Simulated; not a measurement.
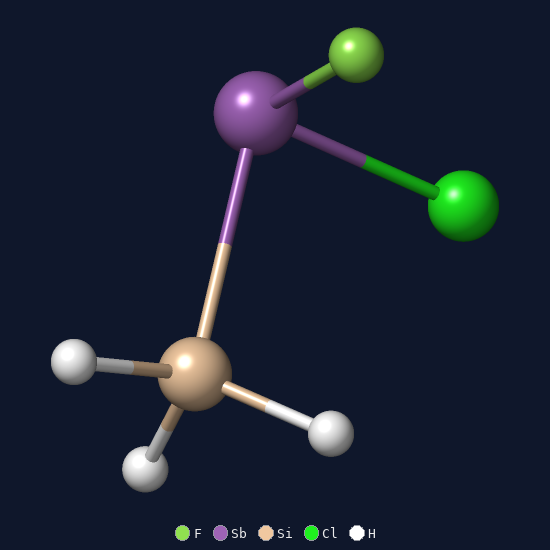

Sticks follow a distance rule. Harmonic vibrations computed with RKS PBE0-D4/def2-TZVP, core potentials on Sb at a stationary point of the same level.

> How many imaginary frequencies does it have?

A minimum: no imaginary frequency, and the lowest mode lies at 84 cm⁻¹.

> How many vibrational modes are there, and where do they lie?

15 modes: 84, 103, 126, 164, 297, 364, 466, 472, 607, 837, 925, 931, 2215, 2234, 2255 cm⁻¹.

Cost: a run of the PBE0-D4/def2-TZVP vibrational analysis behind this (7 atoms in its input) took 74 s of wall time on 4 threads of AMD EPYC 7B13. The host was shared, and the program was a development build.
